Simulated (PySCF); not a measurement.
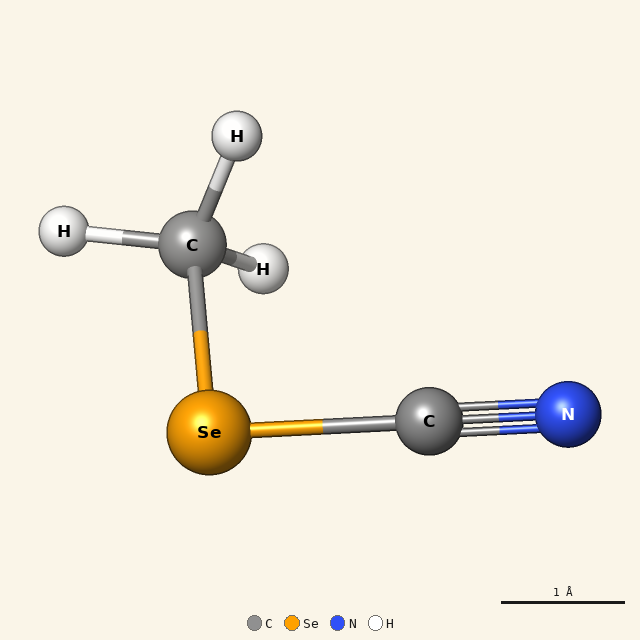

The computed structure is the end point of a GFN2-xTB optimisation. No frequency run is at hand to confirm it as a minimum.

Identify the structure.

It has 7 atoms: 2 carbon, 3 hydrogen, 1 nitrogen and 1 selenium (C2H3NSe). SMILES: `C[Se]C#N`. It has no ring. Among its groups: nitrile. The point group is Cs. Coordination: 1 C tetrahedral; 1 Se bent; 1 C linear.

More results for the same structure follow; atom numbers are the same in all pictures, views and colours differ.

Shape

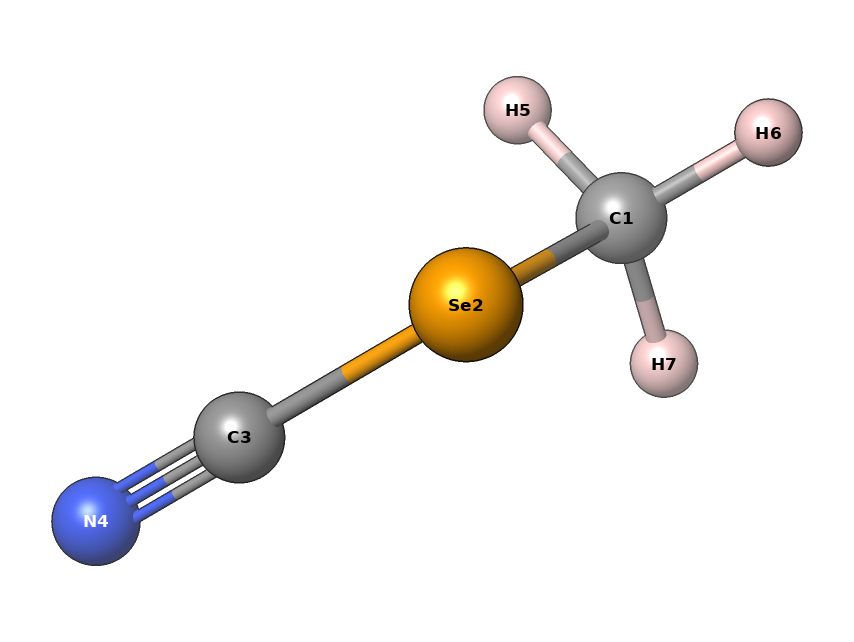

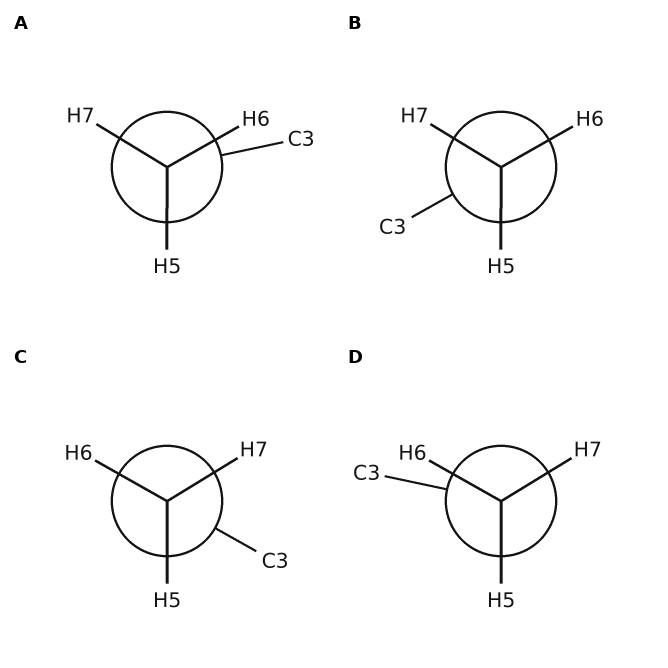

Depth is shown by fading: the farther an atom, the more it takes the colour of the background. Bonds that would overlap in a projection are set slightly apart. No frequency run is at hand to confirm it as a minimum.

Question: Which Newman projection shows the view along C1–Se2, with C1 in front?

Answer: B. The torsion angle H5–C1–Se2–C3 is 61°, synclinal (gauche).

Charges

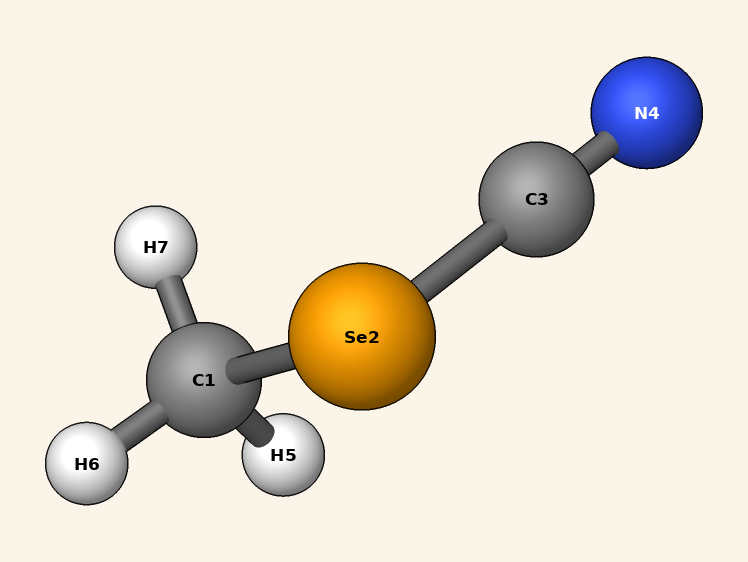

The questions are on IAO charges. No frequency run is at hand to confirm it as a minimum. Level of theory: PBE0/pcSseg-1, gas phase (PySCF 2.14.0).

Question: Which atom carries the highest charge (most positive or least negative)?

Answer: Se2 (0.31 e).

Question: And the lowest?

Answer: C1 (−0.53 e).

List the IAO charges.

```
atom  value (e)
  C1      −0.53
 Se2       0.31
  C3      −0.08
  N4      −0.23
  H5       0.18
  H6       0.17
  H7       0.18
```

Electronic properties

No frequency run is at hand to confirm it as a minimum. Level of theory: PBE0/pcSseg-1, gas phase (PySCF 2.14.0).

Question: Give the HOMO–LUMO gap at this level.

Answer: 6.41 eV.

Question: What is the dipole moment?

Answer: 4.26 D.

Question: Estimate the HOMO energy (Kohn–Sham orbital).

Answer: −7.39 eV.

Bond orders

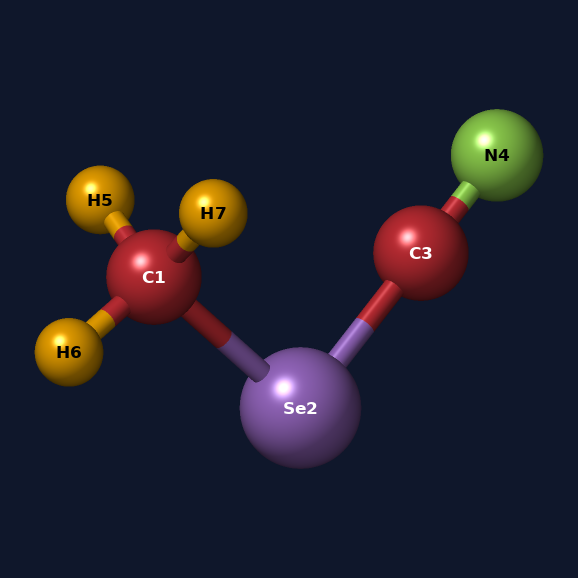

Every bond is drawn as one stick. No frequency run is at hand to confirm it as a minimum. Method: PBE0/pcSseg-1 (PySCF 2.14.0).

Question: Which bond has the highest Mayer bond order?

Answer: C3–N4, 2.96, at a length of 1.147 Å.

List the Mayer bond orders of C1–Se2, C1–H6, C1–H5, Se2–C3, C3–N4 (one bond of each equivalent set).

| bond | Mayer order | length (Å) |
| --- | --- | --- |
| C1–Se2 | 1.01 | 1.962 |
| C1–H6 | 0.95 | 1.087 |
| C1–H5 | 0.94 | 1.087 |
| Se2–C3 | 1.02 | 1.817 |
| C3–N4 | 2.96 | 1.147 |

Spin–spin coupling

No frequency run is at hand to confirm it as a minimum. Level of theory: B3LYP/pcJ-1 (pcSseg-1 on Se) indirect spin-spin coupling, non-relativistic, gas phase (PySCF 2.14.0). Isotopes: 13C, 1H, 15N.

Give the spin–spin coupling constants of these pairs, with the number of bonds between them: C1/N4, C3/H5, C3/H6, C3/H7.

```
  pair  bonds apart  J (Hz)
C1, N4            3    −0.8
C3, H5            3     2.4
C3, H6            3    12.3
C3, H7            3     2.4
```

The geometry is semi-empirical. Around Se such bond lengths and angles can be off by a tenth of an ångström or more and by several degrees, and values that hang on the shape move with them.

Timing: of two timed runs behind this (inputs of 7 atoms), the shorter took 8.9 s of wall time and the longer 18 s, on one thread (processor not recorded). Of these: PBE0/pcSseg-1 NMR shielding, 8.9 s.
